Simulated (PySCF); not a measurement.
Run report: C, atomic calculation

System: C, configuration 1s2 2s1 2p2 3s1, multiplicity 5.
Method: unrestricted revPBE, x2c-TZVPPall plus 1 even-tempered diffuse shell per l, spin-free X2C-1e, Gaussian nucleus (PySCF).

## Input file
```python
from pyscf import gto, scf, dft, mp, cc
import basis_set_exchange as bse
mol = gto.M(atom="C 0 0 0", charge=0, spin=4, symmetry="D2h",
            basis=gto.basis.parse(bse.get_basis("x2c-TZVPPall", elements=["C"], fmt="nwchem", augment_diffuse=1)),
            nucmod="G")
mf = dft.UKS(mol, xc="PBE_R,PBE").sfx2c1e()
mf.irrep_nelec = {'Ag': (3, 1), 'B1u': (1, 0), 'B2u': (1, 0)}
mf.kernel()
```

The script is an equivalent of what the driver set up; the driver started from orbitals of its own, so the log can be shorter than this script's would be, and it computed the properties (radii, ⟨L²⟩, response) afterwards. It held the occupations shell by shell, which the script's counts by irreducible representation don't always enforce.

## Log (extracts)
```
damping factor = 0
level_shift factor = 0
DIIS = <class 'pyscf.scf.diis.CDIIS'>
diis_start_cycle = 1
diis_space = 10
diis_damp = 0
SCF conv_tol = 1e-09
SCF conv_tol_grad = None
number electrons alpha = 5  beta = 1
XC functionals = PBE_R,PBE
    Y. Zhang and W. Yang.,  Phys. Rev. Lett. 80, 890 (1998)
    J. P. Perdew, K. Burke, and M. Ernzerhof.,  Phys. Rev. Lett. 77, 3865 (1996)
    J. P. Perdew, K. Burke, and M. Ernzerhof.,  Phys. Rev. Lett. 78, 1396 (1997)
cycle= 1 E= -37.396511880647  delta_E= -0.00212  |g|= 0.0033  |ddm|= 0.206
cycle= 2 E= -37.3965312031616  delta_E= -1.93e-05  |g|= 0.000792  |ddm|= 0.0479
cycle= 3 E= -37.3965331114265  delta_E= -1.91e-06  |g|= 0.000262  |ddm|= 0.0125
cycle= 4 E= -37.3965333421768  delta_E= -2.31e-07  |g|= 5.01e-05  |ddm|= 0.00624
cycle= 5 E= -37.3965333516227  delta_E= -9.45e-09  |g|= 1.28e-06  |ddm|= 0.00125
cycle= 6 E= -37.3965333516265  delta_E= -3.78e-12  |g|= 1.01e-07  |ddm|= 1.46e-05
converged SCF energy = -37.3965333516265  <S^2> = 6.0000043  2S+1 = 5.0000017
```

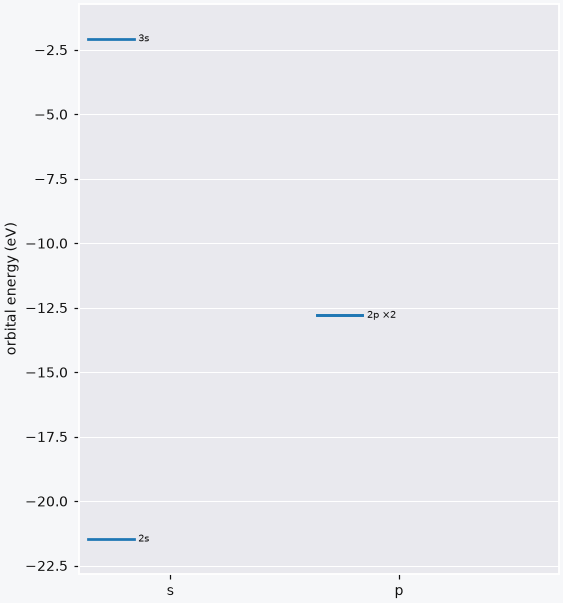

Orbital energies of the mean field, from the top down to −21.5 eV, by angular momentum, α spin at the left of each column and β at the right; ×n counts the orbitals under one label. Empty levels that the record names by l alone aren't drawn. The highest filled orbital is 3s α at −2.07 eV, the lowest empty one p α at −12.1 eV.

## Results in brief

- outcome: converged
- total energy: −37.396533 hartree
- ⟨S²⟩: 6.000
- ⟨L²⟩: 2.01
- SCF iterations: 6
- hardware: 1 CPU thread, shared host
- CPU time: 0.55 s (integrals apart)

## Remarks

The driver held the occupations shell by shell, and empty p levels lie below the filled 3s. This is not the ground configuration of the species.
